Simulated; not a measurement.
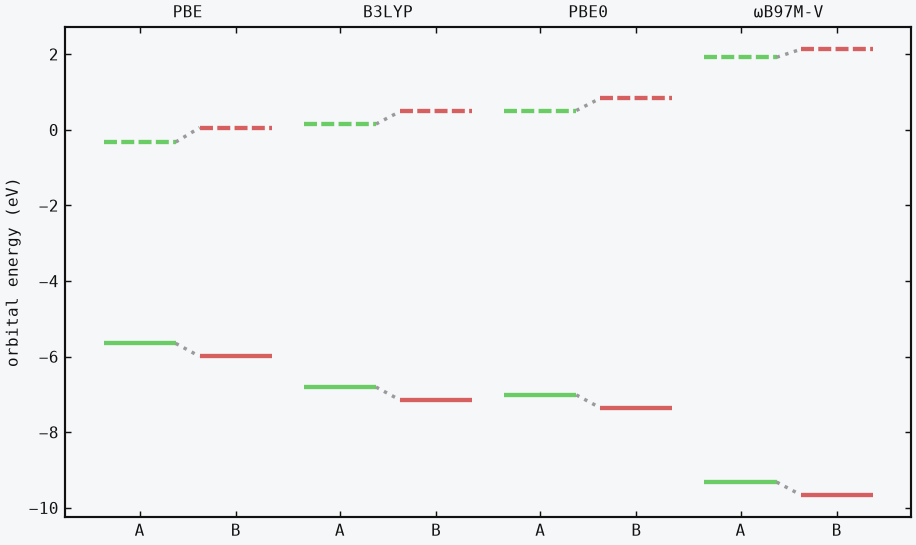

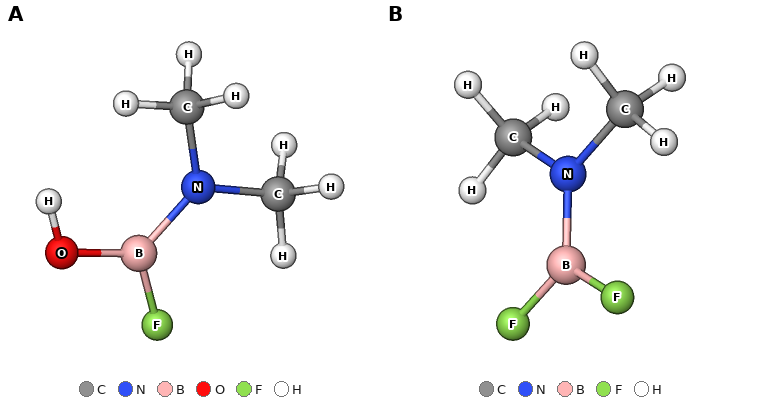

One change: A, C₂H₇BFNO (SMILES CN(C)B(O)F), becomes B, C₂H₆BF₂N (SMILES CN(C)B(F)F). OH on B is replaced by F. HOMO (solid) and LUMO (dashed) computed in def2-TZVPP at PBE0-D4/def2-TZVP geometries, both minima by their frequencies, gas phase. Empty levels above zero depend strongly on the basis.

What does the change do to HOMO and LUMO?

PBE: the HOMO falls by 0.35 eV, the LUMO rises by 0.38 eV, and the separation goes from 5.33 to 6.05 eV. B3LYP: the HOMO falls by 0.34 eV, the LUMO rises by 0.33 eV, and the separation goes from 6.96 to 7.63 eV. PBE0: the HOMO falls by 0.34 eV, the LUMO rises by 0.32 eV, and the separation goes from 7.53 to 8.19 eV. ωB97M-V: the HOMO falls by 0.34 eV, the LUMO rises by 0.21 eV, and the separation goes from 11.24 to 11.79 eV.

Do the functionals agree on the effect?

They agree on the direction for both levels; the HOMO shift lies between −0.35 and −0.34 eV and the LUMO shift between 0.21 and 0.38 eV, while the separations themselves differ by up to 5.9 eV between functionals.

Note: one conformer of each flexible molecule.
